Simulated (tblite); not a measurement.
Molecular dynamics of C$_{6}$H$_{4}$F$_{3}$N

C$_{6}$H$_{4}$F$_{3}$N (2-(trifluoromethyl)pyridine), SMILES FC(F)(F)c1ccccn1, computed with GFN2-xTB Langevin dynamics, gas phase (tblite 0.8.0).

It belongs to a series of runs on one base structure; here: H on C replaced by CF3.

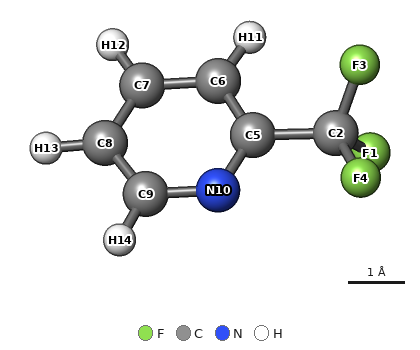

*The input geometry (ball-and-stick view, seen at a tilt; atoms are numbered from 1 in the order of the input).*

Input:
```
{"job": {"kind": "md", "xc": "GFN2-xTB", "basis": "xTB", "temperature": 300, "steps": 2000, "every": 50}, "charge": 0, "multiplicity": 1}
F      2.635370     0.115786    -1.269152
C      2.176331    -0.090276    -0.018982
F      2.671750     0.918106     0.723783
F      2.741245    -1.210727     0.422285
C      0.665702    -0.115926     0.016710
C     -0.041716     1.068268    -0.147104
C     -1.426168     0.995382    -0.122112
C     -2.027836    -0.239477     0.060577
C     -1.217106    -1.356551     0.210207
N      0.101081    -1.298338     0.188129
H      0.477049     2.003814    -0.284047
H     -2.021234     1.888081    -0.243032
H     -3.101636    -0.335167     0.086621
H     -1.633511    -2.343447     0.353952
```

The first line tells a small driver script what to run in tblite; the rest is the geometry in Å.

Machine: 1 CPU thread, shared host.

Command:
```bash
OMP_NUM_THREADS=1 python <driver script> task.json out
```

Output:
```
t/fs     T/K      E/eV
    0.0   232.4   -870.69260
   25.0   124.0   -870.36965
   50.0   249.8   -870.40531
   75.0   235.4   -870.22678
  100.0   244.7   -870.10513
  125.0   229.8   -870.26493
  150.0   283.3   -870.29869
  175.0   215.6   -870.17084
  200.0   279.5   -870.16659
  225.0   371.6   -870.34525
  250.0   346.7   -870.22574
  275.0   399.4   -870.27975
  300.0   219.2   -869.97844
  325.0   327.3   -870.18891
  350.0   305.9   -870.15517
  375.0   386.3   -870.28972
  400.0   455.0   -870.18184
  425.0   386.6   -870.16674
  450.0   367.9   -870.05801
  475.0   457.3   -870.00029
  500.0   406.4   -870.00180
  525.0   408.7   -869.95685
  550.0   354.9   -870.28930
  575.0   254.9   -870.15420
  600.0   312.6   -870.32951
  625.0   285.5   -870.21404
  650.0   440.3   -870.19997
  675.0   339.9   -869.94301
  700.0   398.8   -870.06265
  725.0   636.4   -870.23618
  750.0   325.0   -869.57440
  775.0   396.0   -869.95830
  800.0   310.2   -869.86452
  825.0   363.7   -869.96510
  850.0   323.3   -870.04239
  875.0   361.0   -870.18995
  900.0   363.5   -870.26768
  925.0   337.5   -870.21507
  950.0   355.5   -870.05715
  975.0   354.2   -870.19000
 1000.0   289.7   -870.23488
```

Trajectory as extended XYZ (Å, eV, eV/Å), 15 of the 41 frames kept, from step=0 to step=40:
```
14
Properties=species:S:1:pos:R:3:forces:R:3 step=0 time_fs=0.0 energy=-870.69260 temperature=232.4
F     2.6354    0.1158   -1.2692   -0.0008   0.0016   0.0013
C     2.1763   -0.0903   -0.0190   -0.0009  -0.0004  -0.0006
F     2.6718    0.9181    0.7238   -0.0009  -0.0003  -0.0029
F     2.7412   -1.2107    0.4223   -0.0022   0.0002   0.0000
C     0.6657   -0.1159    0.0167    0.0052   0.0018   0.0006
C    -0.0417    1.0683   -0.1471    0.0051  -0.0014   0.0009
C    -1.4262    0.9954   -0.1221    0.0051  -0.0004   0.0004
C    -2.0278   -0.2395    0.0606   -0.0012   0.0016   0.0004
C    -1.2171   -1.3566    0.2102   -0.0023   0.0000  -0.0009
N     0.1011   -1.2983    0.1881   -0.0016   0.0048   0.0000
H     0.4770    2.0038   -0.2840   -0.0044   0.0004   0.0011
H    -2.0212    1.8881   -0.2430    0.0038  -0.0002  -0.0010
H    -3.1016   -0.3352    0.0866   -0.0043  -0.0021  -0.0009
H    -1.6335   -2.3434    0.3540   -0.0006  -0.0055   0.0016
14
Properties=species:S:1:pos:R:3:forces:R:3 step=3 time_fs=75.0 energy=-870.22678 temperature=235.4
F     2.6757    0.1115   -1.3940   -0.4710  -0.1474   1.0357
C     2.2249   -0.1437   -0.1349   -1.0516   1.9495   0.8232
F     2.5773    0.9587    0.6694    0.8074  -0.8715  -0.8675
F     2.8293   -1.2006    0.3275    0.3577  -0.3016   0.0379
C     0.7070   -0.1327    0.0762   -1.3463   1.0568  -0.7400
C    -0.0517    1.0718    0.0926    0.0476  -0.4212  -0.8963
C    -1.4604    0.9773    0.0096    1.4927  -0.2986   0.7426
C    -2.0644   -0.2714    0.1314   -1.0545   0.7869  -0.6948
C    -1.2386   -1.3479    0.2504    0.4067  -1.0141  -0.0943
N     0.0687   -1.2644    0.1804    0.9697  -1.3008   0.0463
H     0.4754    2.0159   -0.0372   -0.3509  -0.1726   0.2247
H    -2.0325    1.8748   -0.0503   -0.2429   0.3361  -0.1387
H    -3.1457   -0.4201   -0.0307    0.6763   0.2727   0.3775
H    -1.5745   -2.3774    0.3028   -0.2410   0.1258   0.1437
14
Properties=species:S:1:pos:R:3:forces:R:3 step=6 time_fs=150.0 energy=-870.29869 temperature=283.3
F     2.3228    0.0666   -1.3747    0.3964   0.7077  -1.5280
C     2.1476   -0.1146   -0.0844    0.6196  -0.1870   0.5908
F     2.6879    0.9235    0.5744    0.1860   0.3935  -0.0144
F     2.9456   -1.1421    0.1883   -0.3385  -0.5794   0.5847
C     0.6789   -0.1693    0.1340   -0.4164  -0.5729   0.8663
C     0.0096    1.0255   -0.0669   -0.0210   0.6210  -0.4061
C    -1.3733    1.0366   -0.0094    0.5860  -0.8868   0.4297
C    -1.9730   -0.2030    0.2404   -1.9697   1.7605  -0.9709
C    -1.2184   -1.3389    0.3244   -0.3378  -0.6628   0.3510
N     0.1018   -1.3265    0.3971   -0.0686  -0.1050  -0.7334
H     0.6021    1.8865   -0.3454   -0.1948   0.1173   0.0873
H    -1.9643    1.9158   -0.1695    0.0163   0.2091   0.0299
H    -3.0953   -0.1405    0.1677    1.2182  -0.7611   0.3160
H    -1.7271   -2.2976    0.2957    0.3243  -0.0542   0.3972
14
Properties=species:S:1:pos:R:3:forces:R:3 step=9 time_fs=225.0 energy=-870.34525 temperature=371.6
F     2.3719    0.0074   -1.5134    0.1992  -0.0897   0.1423
C     2.1641   -0.1247   -0.1981   -0.4028  -1.5400   0.9021
F     2.7591    0.8905    0.4179    0.6794   0.0913   0.0178
F     2.6999   -1.3033    0.2247    0.4960   0.8169  -0.4780
C     0.7031   -0.1368    0.1543    0.0342  -0.0732  -0.6800
C     0.0721    1.0359   -0.1610   -1.6196   1.2211  -0.1388
C    -1.3358    1.0807   -0.0682    0.8806  -1.0301   0.2373
C    -1.9609   -0.1147    0.3331   -1.8340   0.8475  -0.5036
C    -1.2119   -1.2191    0.6744    1.0768   0.5230  -0.5741
N     0.1212   -1.2427    0.5485   -0.7981  -0.4430   0.4107
H     0.6874    1.8662   -0.5094   -0.4824  -0.0823   0.1428
H    -1.8819    1.9697   -0.3270   -0.0873  -0.0103  -0.0289
H    -3.1090   -0.2295    0.2966    1.8964   0.4187   0.2375
H    -1.7023   -2.1196    0.9448   -0.0384  -0.6499   0.3128
14
Properties=species:S:1:pos:R:3:forces:R:3 step=11 time_fs=275.0 energy=-870.27975 temperature=399.4
F     2.5532   -0.2870   -1.5480   -0.6208   0.0436   0.9634
C     2.1534   -0.2390   -0.2327    1.1390  -0.1719  -0.0561
F     2.9364    0.7532    0.3139   -1.0546  -0.3848  -0.4038
F     2.6423   -1.3663    0.3491   -0.6443   0.6462  -0.5342
C     0.6361   -0.0813   -0.0370    0.8279   0.6113   0.1910
C    -0.0788    1.0748   -0.3660    1.6549   0.6065  -0.7621
C    -1.3910    1.1915   -0.0746   -2.4271  -1.1589   0.8524
C    -2.0395    0.1271    0.5663    2.6397  -0.8458  -0.5998
C    -1.2182   -1.0068    0.8135   -1.8291   0.0236   1.0432
N     0.0691   -1.0973    0.5875   -0.1885   0.0284  -0.3849
H     0.2752    1.9728   -0.8589    0.9364  -0.4449  -0.0734
H    -1.9769    2.0391   -0.3751    0.0669   0.3494   0.0400
H    -3.0498    0.1011    0.8222   -1.1659   0.1097   0.2611
H    -1.7061   -1.8651    1.3379    0.6656   0.5876  -0.5366
14
Properties=species:S:1:pos:R:3:forces:R:3 step=14 time_fs=350.0 energy=-870.15517 temperature=305.9
F     2.3116   -0.7587   -1.5761    0.1280   0.7341   0.3070
C     2.1489   -0.3220   -0.2995   -1.1699  -0.3514   0.0922
F     2.9414    0.6884    0.0049    0.4614   1.0371  -0.7306
F     2.6220   -1.2955    0.4564   -0.1812  -0.8906   0.4295
C     0.6531    0.0241    0.0032    2.3784   1.0588  -1.3535
C     0.0770    1.2131   -0.3962   -2.2921  -0.6252   1.3666
C    -1.2752    1.2782    0.0170    0.1014   0.2892  -0.9960
C    -1.9529    0.2343    0.6389    1.4720  -0.2503   0.2519
C    -1.2178   -0.8847    1.0102    0.2146  -0.0881  -0.7866
N     0.0659   -0.9106    0.6166   -1.8218  -3.1662   2.2140
H     0.5526    2.0078   -0.8761    0.5857   0.7982  -0.5921
H    -1.9218    2.0966   -0.2762    0.4040   0.3000  -0.0005
H    -2.9679    0.3473    0.8695   -1.1201   0.0524   0.2599
H    -1.6785   -1.7964    1.4824    0.8395   1.1020  -0.4617
14
Properties=species:S:1:pos:R:3:forces:R:3 step=17 time_fs=425.0 energy=-870.16674 temperature=386.6
F     2.0271   -0.8862   -1.5755    0.5163   0.0403   0.3176
C     2.0665   -0.3543   -0.3381    2.0170   1.0436  -0.4821
F     2.8158    0.8436   -0.4323   -1.1380  -0.7607  -0.4844
F     2.8892   -1.0274    0.4431   -0.2157  -1.1186   0.1218
C     0.6911   -0.1394    0.1237   -0.5581  -0.5526   0.8705
C     0.2166    1.1473   -0.0101   -1.6029  -0.9942   0.2498
C    -1.1198    1.3822    0.2094   -1.9155  -0.9371   1.1202
C    -1.9234    0.2841    0.6899    1.1259   0.2677  -0.2608
C    -1.2581   -0.9374    0.9313   -0.5327  -0.2167   0.1308
N     0.0184   -1.1811    0.6189   -0.6532   0.9532   0.0084
H     0.8510    1.8729   -0.3614    1.1499   1.6076  -0.6091
H    -1.5296    2.3988    0.1158    0.0890  -0.7122  -0.0649
H    -3.0107    0.2959    0.8879    0.9266   0.4480  -0.1979
H    -1.8248   -1.7848    1.4191    0.7915   0.9317  -0.7197
14
Properties=species:S:1:pos:R:3:forces:R:3 step=20 time_fs=500.0 energy=-870.00180 temperature=406.4
F     1.9697   -1.1056   -1.4803    1.0783   0.2058  -0.1193
C     2.0849   -0.2856   -0.4404    1.7187  -0.0477   1.4955
F     2.8456    0.8386   -0.7185   -1.1832  -1.2357  -0.3633
F     2.8384   -0.8634    0.5857   -0.4181  -0.0195  -1.3523
C     0.7308   -0.0658    0.0839   -1.6879   1.3087   0.2536
C     0.1138    1.1783   -0.0562   -0.1713   0.7815  -0.0644
C    -1.2185    1.3296    0.3074   -0.2046   0.5229   0.1499
C    -1.8629    0.1933    0.7039   -2.6470  -1.2743   1.2184
C    -1.1460   -0.9604    1.0396    0.7184   0.8060  -1.7827
N     0.1294   -1.1030    0.6425   -0.7579  -0.1036   0.8593
H     0.6020    2.0454   -0.4795    0.3789  -0.1927   0.1317
H    -1.7897    2.2735    0.3910    0.7484  -0.4973  -0.6750
H    -3.0272    0.1523    0.8287    2.2096   0.2943   0.0349
H    -1.6785   -1.7808    1.4616    0.2176  -0.5484   0.2136
14
Properties=species:S:1:pos:R:3:forces:R:3 step=23 time_fs=575.0 energy=-870.15420 temperature=254.9
F     2.0736   -1.2881   -1.3286    0.5915   0.8144   0.1693
C     2.1314   -0.2992   -0.3765   -0.6846  -1.3518   0.6053
F     2.9718    0.6533   -0.6918   -0.1916   1.0612  -1.4074
F     2.7783   -0.8237    0.6719   -0.3356  -0.8271   0.5524
C     0.6812    0.0232   -0.0307   -0.2849   0.9888   0.8333
C     0.0152    1.2225   -0.3148   -0.4487   0.5061  -0.4349
C    -1.3228    1.3519    0.0906    0.3747  -1.2150   0.9153
C    -1.9024    0.2493    0.7617   -1.8564   0.9026  -0.4122
C    -1.1446   -0.8583    1.0660    0.4631   0.9221  -1.0418
N     0.1138   -0.9199    0.7168    1.3830  -0.2873  -0.7383
H     0.4101    2.0710   -0.8997    0.2239  -0.7867   0.4193
H    -1.8478    2.2950   -0.0128    0.0113  -0.3417  -0.2196
H    -3.0162    0.1993    0.9685    1.4522   0.3967  -0.0933
H    -1.4906   -1.7667    1.4531   -0.6979  -0.7823   0.8525
14
Properties=species:S:1:pos:R:3:forces:R:3 step=26 time_fs=650.0 energy=-870.19997 temperature=440.3
F     2.2757   -1.3475   -1.2928   -0.1822  -0.0045  -0.3848
C     2.1078   -0.4481   -0.3613   -0.2004   2.2404   1.3787
F     2.6916    0.7636   -0.7410   -0.2710  -1.0885  -0.4652
F     2.8919   -0.7880    0.6804   -0.3803  -0.3874   0.0148
C     0.6407   -0.0923    0.0837    1.4242  -1.5891  -0.8540
C     0.1725    1.1915   -0.1080    0.0275  -0.0176   0.5286
C    -1.1645    1.4497    0.1690    0.5777   0.9926  -0.2741
C    -1.9206    0.4095    0.6188   -1.5571   0.0282   0.1999
C    -1.2731   -0.7659    0.9366   -1.0436  -2.5296   0.3344
N    -0.0623   -1.1238    0.5857    0.8483   2.1421  -0.1801
H     0.8291    1.9895   -0.3757    0.2393   0.1683  -0.2785
H    -1.5366    2.4757    0.0714   -0.0242  -0.5852  -0.1756
H    -3.0210    0.5219    0.6649    0.8372  -0.2056   0.4643
H    -1.7531   -1.6380    1.4293   -0.2954   0.8359  -0.3083
14
Properties=species:S:1:pos:R:3:forces:R:3 step=29 time_fs=725.0 energy=-870.23618 temperature=636.4
F     2.0279   -1.4048   -1.1879    0.7690   0.2917   0.0175
C     2.1066   -0.4036   -0.2883    0.0767  -0.2813   0.0004
F     2.7693    0.6550   -0.8337   -0.1903  -0.8730   0.1241
F     2.8986   -0.8384    0.7347   -0.7235   0.3128  -0.6695
C     0.6750   -0.0414    0.0442    0.1237   0.0349   0.1939
C     0.2805    1.2787   -0.1064   -0.9402  -0.7899   0.3488
C    -1.0671    1.5242    0.2877    1.5259   0.7422   0.0551
C    -1.8101    0.5003    0.8145    2.0842  -1.4701  -1.5146
C    -1.3351   -0.8446    0.6970   -1.0231   1.8331   0.9923
N    -0.1196   -1.0771    0.3790    2.2166   0.1274  -0.7372
H     1.0178    1.9884   -0.4774   -0.6850   0.0595   0.2111
H    -1.3871    2.5680    0.3016   -0.1748  -0.4389  -0.0092
H    -2.7107    0.6502    1.2427   -2.7051   0.5797   1.0601
H    -1.8973   -1.6911    1.0381   -0.3541  -0.1281  -0.0727
14
Properties=species:S:1:pos:R:3:forces:R:3 step=31 time_fs=775.0 energy=-869.95830 temperature=396.0
F     2.1456   -1.4600   -1.1670   -0.8366  -0.5839   0.1275
C     2.0978   -0.4392   -0.3182    0.2825   0.8651  -0.4202
F     2.8972    0.4483   -0.9809   -0.3302   0.4768   0.8267
F     2.7656   -0.8457    0.7824   -0.3806   0.4491  -0.2642
C     0.6585    0.0996    0.0070    1.4696  -4.1729  -0.0455
C     0.2189    1.3433    0.0421   -0.5484   3.9920   0.1204
C    -1.1577    1.6258    0.4014    1.8987  -1.8397   0.4674
C    -1.8430    0.4941    0.7953   -2.3124   0.3990   0.8653
C    -1.3040   -0.8001    0.6857   -0.9950   0.8607   0.2027
N    -0.0840   -0.9913    0.3068    0.4337  -0.2585  -0.3528
H     1.0008    2.1425   -0.1118   -1.2600  -0.5684  -0.0687
H    -1.5489    2.6041    0.5563    0.0317   0.3705  -0.2285
H    -2.9011    0.5369    1.2902    1.8350   0.2460  -1.1540
H    -1.9979   -1.6005    0.9365    0.7121  -0.2357  -0.0759
14
Properties=species:S:1:pos:R:3:forces:R:3 step=34 time_fs=850.0 energy=-870.04239 temperature=323.3
F     2.0125   -1.4924   -1.1878    1.0942  -0.7067  -0.6617
C     2.1014   -0.4888   -0.3689   -1.4940   2.1707   1.1173
F     2.7605    0.5960   -0.8741    0.2696  -0.9448  -0.4715
F     2.7367   -0.7624    0.7731    0.5824  -0.7324  -0.1203
C     0.6832   -0.0323   -0.0030    1.0682  -1.0237  -1.2632
C     0.3122    1.2571   -0.2021   -1.2593   0.4240   1.5438
C    -0.9485    1.5234    0.3456   -0.1260   1.4733  -0.4385
C    -1.7390    0.5634    0.8891   -1.8097  -0.5131   0.9948
C    -1.2652   -0.7622    0.8297   -2.1263  -0.0696   0.6140
N    -0.1027   -1.0446    0.3210    0.1286  -0.3484   0.8368
H     0.9567    2.0555   -0.4634    0.3940   0.2679  -0.4559
H    -1.3407    2.5297    0.3589    0.1739   0.2254  -0.1747
H    -2.7592    0.8808    1.3667    1.9781  -0.8955  -0.8740
H    -1.9504   -1.5731    1.2200    1.1264   0.6729  -0.6470
14
Properties=species:S:1:pos:R:3:forces:R:3 step=37 time_fs=925.0 energy=-870.21507 temperature=337.5
F     2.1561   -1.4837   -1.3126   -0.2228   1.1693   0.6325
C     2.0601   -0.3965   -0.4733    0.0616  -1.9009   1.5796
F     2.7160    0.6019   -0.9762    0.2163   0.9566  -1.1085
F     2.8486   -0.7286    0.6279   -0.7836  -0.1370  -0.6043
C     0.6327   -0.0577   -0.0086    1.0630  -0.7729   0.1019
C     0.1578    1.2279   -0.2458   -0.1279  -0.7435   0.9136
C    -1.1150    1.4475    0.2263   -1.5876  -0.6650   0.5251
C    -1.8424    0.4989    0.9849    0.9127   0.1085  -0.3481
C    -1.1918   -0.7272    1.1740   -0.2660  -0.8256   0.7416
N     0.0042   -1.0287    0.6775   -0.2252   1.4317  -0.7887
H     0.7380    2.0758   -0.5531    0.2093  -0.2450  -0.6335
H    -1.6251    2.3190   -0.0990   -0.2523   0.8916   0.2165
H    -2.8072    0.7584    1.4575    0.7327  -0.3589  -0.5763
H    -1.6176   -1.5762    1.7814    0.2698   1.0911  -0.6514
14
Properties=species:S:1:pos:R:3:forces:R:3 step=40 time_fs=1000.0 energy=-870.23488 temperature=289.7
F     2.2149   -1.5442   -1.1667   -0.4020   0.2117  -0.2307
C     2.0770   -0.4477   -0.4072    0.4084   0.7956  -0.9749
F     2.7822    0.5469   -1.0439   -0.4446  -0.4727   0.2112
F     2.7531   -0.7205    0.6906    0.2419   0.1069   0.6829
C     0.6524   -0.0297   -0.0893   -0.2604   0.5527  -0.4010
C    -0.0324    1.1608   -0.4997    2.0376  -0.8786   0.4770
C    -1.2269    1.4024    0.1100   -1.8758   0.8172  -0.1684
C    -1.8890    0.5016    0.9620    1.4818  -0.3592   0.7679
C    -1.0842   -0.5895    1.2908    0.5811  -1.2033  -0.3033
N     0.1414   -0.8901    0.7521   -2.3413   0.8330   1.0208
H     0.5018    1.9251   -1.0826   -0.4692  -0.5824   0.1590
H    -1.7414    2.3329   -0.1367    0.1145  -0.1262   0.0430
H    -2.8121    0.6952    1.5573    0.8903  -0.0667  -1.0013
H    -1.4059   -1.3572    2.0055    0.0377   0.3721  -0.2822
```

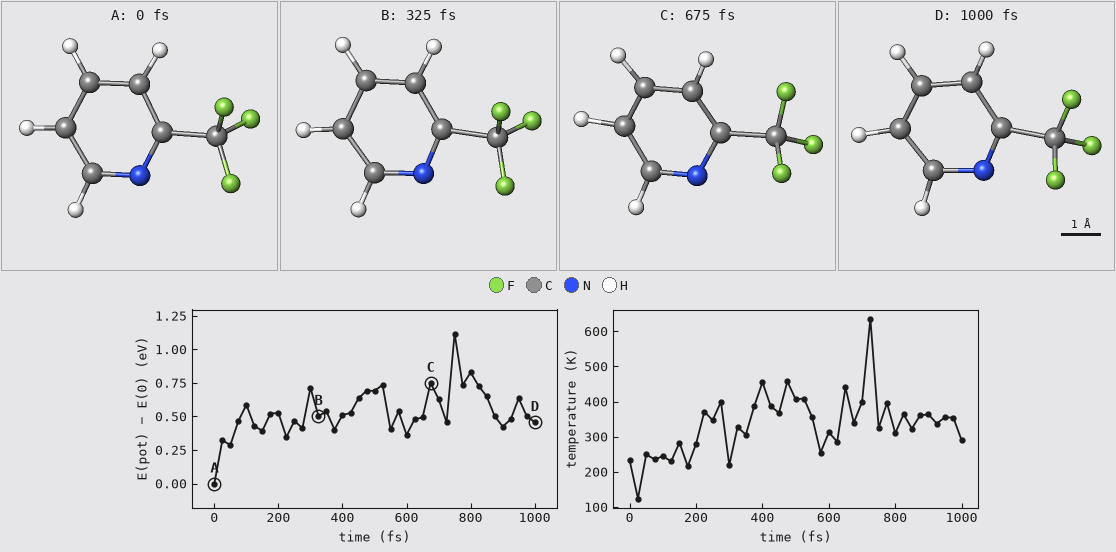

*Frames of the molecular dynamics (ball-and-stick, seen at a tilt) above the curves, on which the letters mark them.*

The trajectory kept here has 41 frames over 1000 fs. The temperature starts at 232 K, ranges from 124 to 636 K and averages 363 K over the second half. The potential energy ends 0.458 eV above its first value. After an unweighted best fit of the last frame on the first, the root-mean-square displacement is 0.36 Å, and F1 has moved furthest (0.80 Å).

Key numbers:

| quantity | value |
| --- | --- |
| outcome | finished |
| mean temperature over the second half | 363 K |
| trajectory | 41 frames kept, 1000 fs |
| wall time | 40 s |
| peak memory | 0.19 GiB |
